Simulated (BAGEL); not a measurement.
**C4H10O2 (1,1-dimethoxyethane): B3LYP/6-31G(d) (density fitting with cc-pvqz-jkfit, spherical functions)**

Aim: the energy change on altering one bond length of C4H10O2 (1,1-dimethoxyethane) at B3LYP/6-31G* (density fitting with cc-pvqz-jkfit, spherical functions), from 2 runs. 

The results are computed with BAGEL 1.2.2.

2 further runs of the same task are left out: 1 that didn't finish, 1 set aside as unsound or not needed.

**1. The system as given**

The species is C4H10O2 (16 atoms), meant as a singlet with charge 0. SMILES: `COC(C)OC`. The coordinates come from a PBE0-D4/def2-TZVP relaxation. This is one conformer, not always the lowest.

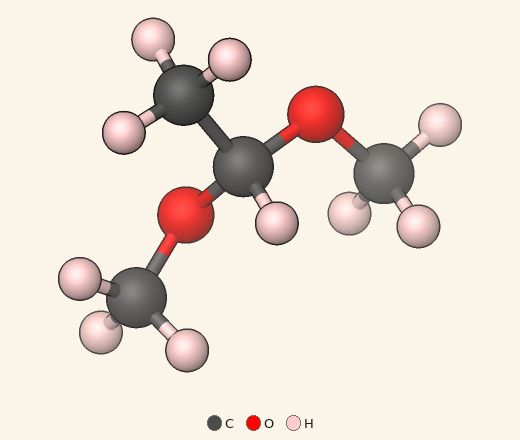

The structure, seen from a chosen angle (carbon dark grey, oxygen red, hydrogen pink).

**2. The energy at B3LYP/6-31G(d) (density fitting with cc-pvqz-jkfit, spherical functions)**

calc.json

```json
{ "bagel" : [

{
  "title" : "molecule",
  "basis" : "6-31gs.json",
  "df_basis" : "cc-pvqz-jkfit",
  "angstrom" : "true",
  "geometry" : [
    { "atom" : "C", "xyz" : [      -1.249920,      -1.373920,       1.288030 ] },
    { "atom" : "O", "xyz" : [      -0.381610,      -1.467760,       0.183790 ] },
    { "atom" : "C", "xyz" : [       0.307300,      -0.299690,      -0.085650 ] },
    { "atom" : "C", "xyz" : [       1.308980,      -0.594470,      -1.174330 ] },
    { "atom" : "O", "xyz" : [      -0.621540,       0.686550,      -0.478240 ] },
    { "atom" : "C", "xyz" : [      -0.179780,       2.000770,      -0.281090 ] },
    { "atom" : "H", "xyz" : [      -1.668520,      -2.366950,       1.448710 ] },
    { "atom" : "H", "xyz" : [      -0.705240,      -1.065850,       2.191130 ] },
    { "atom" : "H", "xyz" : [      -2.059890,      -0.663450,       1.102740 ] },
    { "atom" : "H", "xyz" : [       0.814040,       0.058570,       0.832630 ] },
    { "atom" : "H", "xyz" : [       2.020630,      -1.349850,      -0.838550 ] },
    { "atom" : "H", "xyz" : [       0.781300,      -0.966270,      -2.053810 ] },
    { "atom" : "H", "xyz" : [       1.860630,       0.307190,      -1.445310 ] },
    { "atom" : "H", "xyz" : [       0.117410,       2.174220,       0.762760 ] },
    { "atom" : "H", "xyz" : [      -1.011890,       2.661740,      -0.524010 ] },
    { "atom" : "H", "xyz" : [       0.668120,       2.259170,      -0.928800 ] }
  ]
},

{
  "title" : "ks",
  "xc_func" : "b3lyp"
},

{
  "title" : "print",
  "file" : "orbitals.molden",
  "orbitals" : "true"
}

]}
```

The basis set 6-31G* is read from a file made from the Basis Set Exchange's data (not shown).

Started as:

```sh
$ BAGEL_NUM_THREADS=1 BAGEL calc.json > calc.out
```

The program printed:

```text
* using 1 threads per process

  ===============================================================
  ===============================================================

  *** Geometry ***

  { "atom" : "C", "xyz" : [     -2.362006,     -2.596333,      2.434024 ] },
  { "atom" : "O", "xyz" : [     -0.721138,     -2.773664,      0.347313 ] },
  { "atom" : "C", "xyz" : [      0.580713,     -0.566332,     -0.161855 ] },
  { "atom" : "C", "xyz" : [      2.473614,     -1.123385,     -2.219162 ] },
  { "atom" : "O", "xyz" : [     -1.174540,      1.297391,     -0.903743 ] },
  { "atom" : "C", "xyz" : [     -0.339735,      3.780907,     -0.531183 ] },
  { "atom" : "H", "xyz" : [     -3.153046,     -4.472887,      2.737665 ] },
  { "atom" : "H", "xyz" : [     -1.332710,     -2.014165,      4.140636 ] },
  { "atom" : "H", "xyz" : [     -3.892628,     -1.253739,      2.083877 ] },
  { "atom" : "H", "xyz" : [      1.538313,      0.110681,      1.573443 ] },
  { "atom" : "H", "xyz" : [      3.818437,     -2.550847,     -1.584630 ] },
  { "atom" : "H", "xyz" : [      1.476443,     -1.825986,     -3.881138 ] },
  { "atom" : "H", "xyz" : [      3.516081,      0.580505,     -2.731240 ] },
  { "atom" : "H", "xyz" : [      0.221873,      4.108680,      1.441407 ] },
  { "atom" : "H", "xyz" : [     -1.912195,      5.029960,     -0.990235 ] },
  { "atom" : "H", "xyz" : [      1.262564,      4.269213,     -1.755178 ] },

  Number of auxiliary basis functions:     1146

  Since a DF basis is specified, we compute 2- and 3-index integrals:
    o Being stored without compression. Storage requirement is 0.099 GB

  Number of basis functions:      104
  Number of electrons      :       50

    * METHOD: MOLECULE                             2.07

  *** Kohn-Sham DFT ***

    * Removing 33578 points whose weight is below 1.00e-10
    * Grid points: 204918

  === Nuclear Repulsion ===
   269.8438980293

       - DIIS with orbital gradients will be used.

  === KS iteration (b3lyp / 6-31gs.json) ===
      0       -224.22777596          0.17239591           1.17
      1       -242.92842639          0.13591954           1.13
      2       -214.50880873          0.19659249           1.15
      3       -285.45567666          0.14548975           1.14
      4       -294.95630037          0.11850773           1.15
      5       -295.13330085          0.11384784           1.20
      6       -296.75663341          0.11419199           1.18
      7       -252.19888981          0.16132342           1.20
      8       -308.08790746          0.03199764           1.20
      9       -308.21705792          0.03073423           1.13
     10       -308.77513873          0.01068600           1.14
     11       -308.83435707          0.00630394           1.13
     12       -308.86196334          0.00156902           1.13
     13       -308.86349277          0.00071336           1.13
     14       -308.86380956          0.00020158           1.09
     15       -308.86383581          0.00005834           1.20
     16       -308.86383682          0.00003950           1.22
     17       -308.86383786          0.00000601           1.20
     18       -308.86383787          0.00000548           1.20
     19       -308.86383789          0.00000073           1.17
     20       -308.86383789          0.00000041           1.17
     21       -308.86383789          0.00000012           1.18
     22       -308.86383789          0.00000003           1.21
     23       -308.86383789          0.00000003           1.22
     24       -308.86383789          0.00000000           1.21
    * SCF iteration converged.

    * Permanent dipole moment:
           (   -0.293897,    -0.496616,    -0.408884) a.u.

    * METHOD: KS                                  31.27

    * METHOD: PRINT                                0.03

  ===============================================================
```

Wall time 34 s (1 thread of Arm Neoverse V1, shared host); peak memory 0.98 GiB.

**3. The distorted shape**

dft.json

```json
{ "bagel" : [

{
  "title" : "molecule",
  "basis" : "6-31gs.json",
  "df_basis" : "cc-pvqz-jkfit",
  "angstrom" : true,
  "geometry" : [
    { "atom" : "C", "xyz" : [      -2.451913,      -1.020191,       2.594421 ] },
    { "atom" : "O", "xyz" : [      -1.583603,      -1.114031,       1.490181 ] },
    { "atom" : "C", "xyz" : [      -0.894693,       0.054039,       1.220741 ] },
    { "atom" : "C", "xyz" : [       1.308980,      -0.594470,      -1.174330 ] },
    { "atom" : "O", "xyz" : [      -1.823533,       1.040279,       0.828151 ] },
    { "atom" : "C", "xyz" : [      -1.381773,       2.354499,       1.025301 ] },
    { "atom" : "H", "xyz" : [      -2.870513,      -2.013221,       2.755101 ] },
    { "atom" : "H", "xyz" : [      -1.907233,      -0.712121,       3.497521 ] },
    { "atom" : "H", "xyz" : [      -3.261883,      -0.309721,       2.409131 ] },
    { "atom" : "H", "xyz" : [      -0.387953,       0.412299,       2.139021 ] },
    { "atom" : "H", "xyz" : [       2.020630,      -1.349850,      -0.838550 ] },
    { "atom" : "H", "xyz" : [       0.781300,      -0.966270,      -2.053810 ] },
    { "atom" : "H", "xyz" : [       1.860630,       0.307190,      -1.445310 ] },
    { "atom" : "H", "xyz" : [      -1.084583,       2.527949,       2.069151 ] },
    { "atom" : "H", "xyz" : [      -2.213883,       3.015469,       0.782381 ] },
    { "atom" : "H", "xyz" : [      -0.533873,       2.612899,       0.377591 ] }
  ]
},

{
  "title" : "ks",
  "xc_func" : "b3lyp",
  "charge" : 0
},

{
  "title" : "print",
  "file" : "orbitals.molden",
  "orbitals" : true
}

]}
```

The basis set 6-31G* is read from a file made from the Basis Set Exchange's data (not shown).

Started as:

```sh
$ BAGEL_NUM_THREADS=1 BAGEL dft.json > dft.out
```

The program printed:

```text
* using 1 threads per process

  ===============================================================
  ===============================================================

  *** Geometry ***

  { "atom" : "C", "xyz" : [     -4.633444,     -1.927882,      4.902745 ] },
  { "atom" : "O", "xyz" : [     -2.992576,     -2.105213,      2.816034 ] },
  { "atom" : "C", "xyz" : [     -1.690725,      0.102119,      2.306866 ] },
  { "atom" : "C", "xyz" : [      2.473614,     -1.123385,     -2.219162 ] },
  { "atom" : "O", "xyz" : [     -3.445978,      1.965842,      1.564979 ] },
  { "atom" : "C", "xyz" : [     -2.611173,      4.449358,      1.937538 ] },
  { "atom" : "H", "xyz" : [     -5.424483,     -3.804436,      5.206386 ] },
  { "atom" : "H", "xyz" : [     -3.604148,     -1.345714,      6.609357 ] },
  { "atom" : "H", "xyz" : [     -6.164066,     -0.585288,      4.552598 ] },
  { "atom" : "H", "xyz" : [     -0.733125,      0.779132,      4.042164 ] },
  { "atom" : "H", "xyz" : [      3.818437,     -2.550847,     -1.584630 ] },
  { "atom" : "H", "xyz" : [      1.476443,     -1.825986,     -3.881138 ] },
  { "atom" : "H", "xyz" : [      3.516081,      0.580505,     -2.731240 ] },
  { "atom" : "H", "xyz" : [     -2.049565,      4.777131,      3.910129 ] },
  { "atom" : "H", "xyz" : [     -4.183633,      5.698411,      1.478486 ] },
  { "atom" : "H", "xyz" : [     -1.008874,      4.937664,      0.713544 ] },

  Number of auxiliary basis functions:     1146

  Since a DF basis is specified, we compute 2- and 3-index integrals:
    o Being stored without compression. Storage requirement is 0.099 GB

  Number of basis functions:      104
  Number of electrons      :       50

    * METHOD: MOLECULE                             2.04

  *** Kohn-Sham DFT ***

    * Removing 30222 points whose weight is below 1.00e-10
    * Grid points: 208274

  === Nuclear Repulsion ===
   240.9436629359

       - DIIS with orbital gradients will be used.

  === KS iteration (b3lyp / 6-31gs.json) ===
      0       -232.43952087          0.18274256           1.22
      1        -92.33701465          0.09014923           1.25
      2       -195.24512858          0.17026400           1.26
      3       -227.22031306          0.15050830           1.25
      4       -256.32178288          0.14903635           1.26
      5       -266.98872594          0.15064000           1.19
      6       -266.97395504          0.15067742           1.22
      7        -63.44727000          0.08714963           1.16
      8       -231.18878536          0.14361470           1.14
      9       -270.72068315          0.13397417           1.12
     10       -231.05519062          0.14607211           1.15
     11       -230.98901190          0.14524776           1.14
     12       -227.56900656          0.15136037           1.18
     13        -60.44007060          0.15910908           1.15
     14       -291.14976229          0.04623040           1.18
     15       -234.92775570          0.11833330           1.21
     16       -295.96632678          0.08317435           1.16
     17       -307.98302356          0.02320162           1.23
     18       -307.93173276          0.02331402           1.21
     19       -308.24009459          0.01637387           1.22
     20       -308.61421412          0.00720505           1.20
     21       -308.67427976          0.00129552           1.22
     22       -308.67161834          0.00197941           1.23
     23       -308.67489158          0.00090335           1.23
     24       -308.67565479          0.00043937           1.22
     25       -308.67582373          0.00006469           1.24
     26       -308.67582810          0.00002300           1.23
     27       -308.67582869          0.00000547           1.21
     28       -308.67582870          0.00000309           1.17
     29       -308.67582871          0.00000103           1.13
     30       -308.67582871          0.00000019           1.17
     31       -308.67582871          0.00000017           1.17
     32       -308.67582871          0.00000005           1.22
     33       -308.67582871          0.00000002           1.23
     34       -308.67582871          0.00000001           1.25
     35       -308.67582871          0.00000000           1.24
    * SCF iteration converged.

    * Permanent dipole moment:
           (    0.186362,    -0.799554,    -0.789911) a.u.

    * METHOD: KS                                  45.22

    * METHOD: PRINT                                0.03

  ===============================================================
```

Run time: 47 s. Hardware: 1 thread of Arm Neoverse V1, shared host; peak memory 1 GiB.

**4. Results**

Level: B3LYP/6-31G* (density fitting with cc-pvqz-jkfit, spherical functions).

| quantity | value |
| --- | --- |
| first shape: total energy | -308.86384 Eh |
| first shape: dipole moment | 1.80 D |
| first shape: HOMO energy | -6.94 eV |
| first shape: LUMO energy | 2.37 eV |
| first shape: HOMO–LUMO gap | 9.30 eV |
| distorted shape: total energy | -308.67583 Eh |
| distorted shape: dipole moment | 2.90 D |
| distorted shape: HOMO energy | -5.03 eV |
| distorted shape: LUMO energy | -2.81 eV |
| distorted shape: HOMO–LUMO gap | 2.21 eV |
| energy change with the C3–C4 bond stretched from 1.508 to 3.319 Å | 5.116 eV |

One bond (distorted shape) is far stretched, which a spin-restricted single reference describes badly; a broken-symmetry solution may lie lower. With the C3–C4 bond stretched from 1.508 to 3.319 Å the energy rises by 5.12 eV (494 kJ/mol). The first shape isn't relaxed at this level, so the change isn't measured from a minimum. A restricted reference can't describe the breaking bond well at this length.
